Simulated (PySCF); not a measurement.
```xyz
14
charge 0, multiplicity 1
C     1.0433   -1.1202   -1.2977
C    -0.2531   -0.4654   -1.0322
C    -0.7320    0.6155   -0.3032
C    -2.2199    0.9106   -0.3355
C     0.1770    1.2637    0.7133
O     1.3636    1.1784    0.9193
F    -0.4534    2.0007    1.6189
H     0.9142   -2.0224   -1.8739
H     1.7940   -0.4351   -1.6948
H     1.4292   -1.4110   -0.2932
H    -1.0914   -0.7484   -1.7031
H    -2.3303    1.9619   -0.3005
H    -2.8427    0.3446    0.3250
H    -2.4538    0.6188   -1.3400
```

Geometry: a frame of a GFN2-xTB molecular-dynamics simulation, not a minimum.

Describe the molecule in this file.

Formula C₅H₇FO. SMILES: `C/C=C(/C)C(=O)F`. It has no ring. Among its groups: alkene, C–F bond. Coordination: 2 C tetrahedral; 3 C trigonal planar.

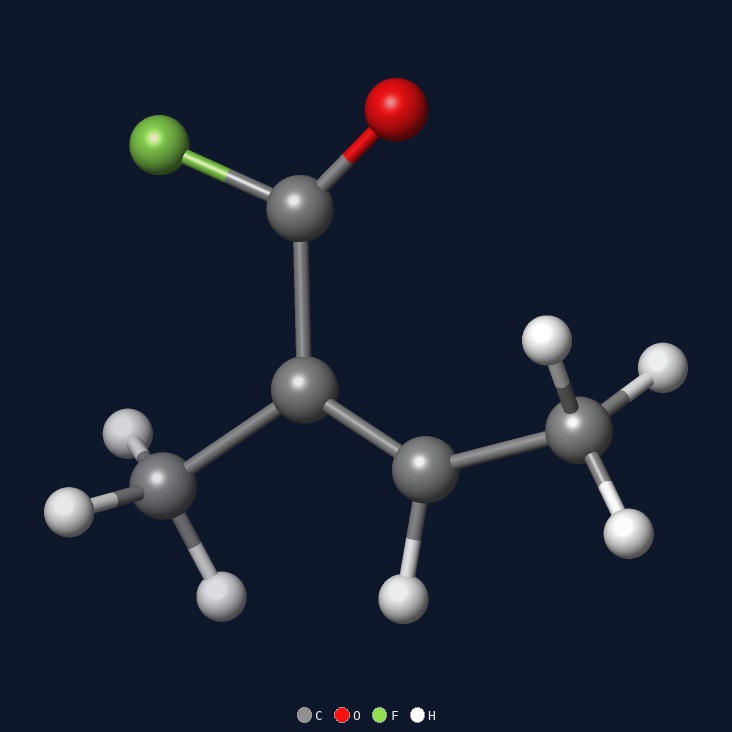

Time and hardware: the PBE0/pcSseg-1 NMR shielding run behind this (14 atoms in its input) took 41 s of wall time on one thread (processor not recorded).
